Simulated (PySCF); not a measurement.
## Electronic structure of C7H6O in real space

```xyz
14

O     2.9379   -1.2819   -0.9136
C     2.2801   -0.3019   -0.6436
C     0.8793   -0.4722   -0.1320
C     0.0339    0.6559   -0.0842
C    -1.3076    0.5719    0.2821
C    -1.8219   -0.6588    0.6898
C    -0.9847   -1.7397    0.7716
C     0.3718   -1.7034    0.3283
H     2.7008    0.7584   -0.7676
H     0.4744    1.5913   -0.3939
H    -1.9453    1.4345    0.3355
H    -2.8746   -0.8157    0.9252
H    -1.3807   -2.7504    0.9092
H     1.0448   -2.5332    0.4405
```

Geometry: GFN2-xTB, MD frame at 250 fs, 400 K.

The calculation used PBE0/pcSseg-1, SCF density, gas phase, non-relativistic (PySCF 2.14.0).

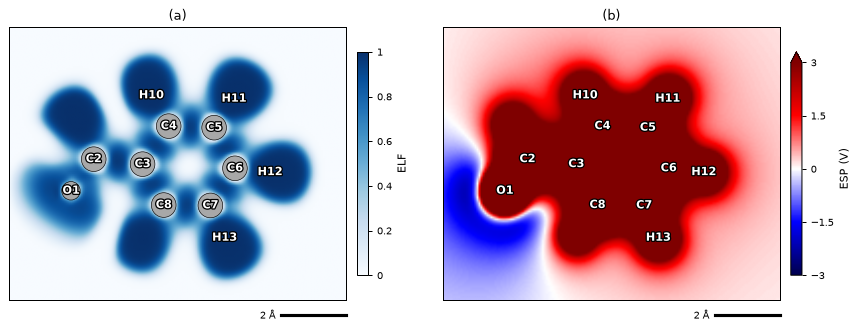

Figure 1. (a) electron localisation function; (b) molecular electrostatic potential on the plane of atoms C6, C5 and H11. Grey discs cover the atomic cores in the ELF map.

**Read the bonding off the picture.**

Atoms in the plane: O, C and H.
C–O (1.21 Å): the ELF peaks at about 0.85 between the atoms (a short, multiple covalent bond).
C–C (1.37 Å): the ELF peaks at about 0.95 between the atoms; a covalent bond.
C–H (1.07 Å): the ELF climbs to about 1 towards the hydrogen, as it does in any bond to H (a covalent bond by its length).
C–C (1.41 Å): the ELF peaks at about 0.95 between the atoms: localised, covalent bonding.
C–C (1.50 Å): the ELF peaks at about 0.95 between the atoms, as expected for a covalent bond.
The ELF also peaks beside O1, away from the bonds: lone-pair regions.
In this plane, outside the dense part of the molecule, the potential is most negative (−2.1 V) near O1.

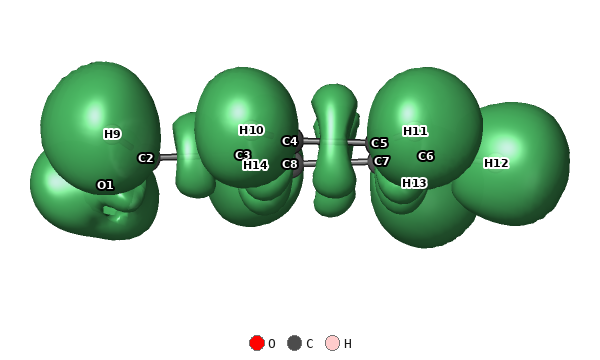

Figure 2. Isosurface of the ELF at 0.75 (green), seen from one side. Core shells and regions of very low density are left out.

**Identify the bonds, lone pairs and shells in this picture.**

The ELF exceeds this value in seven regions between bonded C–C atoms (shared pairs), six regions around hydrogen nuclei and one region on O in which the atom's valence shell and bonds are merged.

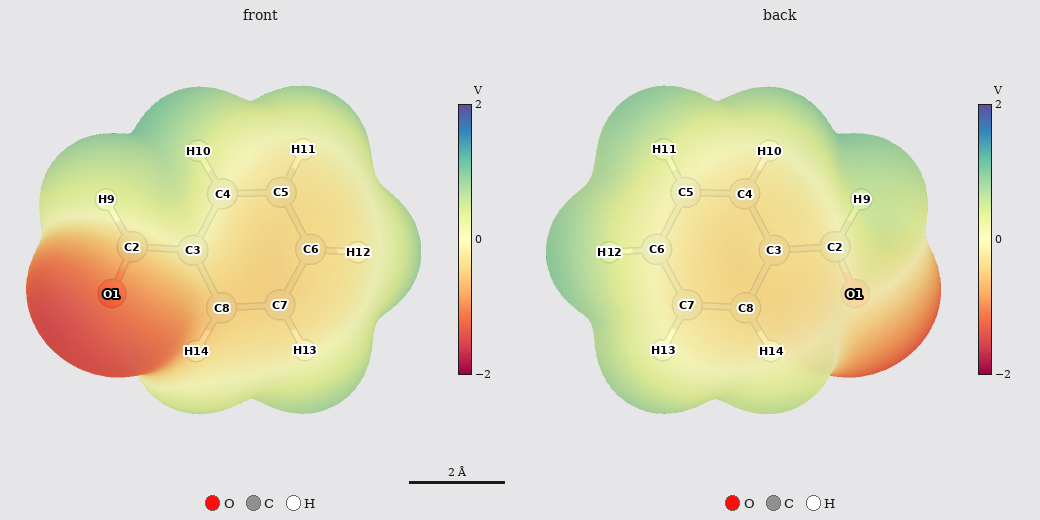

Figure 3. The electrostatic potential painted on the density surface at 0.001 e/bohr³, seen from the front and from behind; the colour scale runs from red (negative) to blue (positive).

**Where is the surface potential most negative and most positive?**

The most negative region (about −1.5 V, or −35 kcal/mol for a unit charge) lies over O1, the most positive (about +1.0 V, or +23 kcal/mol for a unit charge) over H9 and H10. O1 is a likely acceptor of a hydrogen bond.

Time and hardware: the PBE0/pcSseg-1 NMR shielding run behind this (14 atoms in its input) took 25 s of wall time on one thread of Arm Neoverse V1, with a peak memory of 0.73 GiB. The host was shared with other jobs.
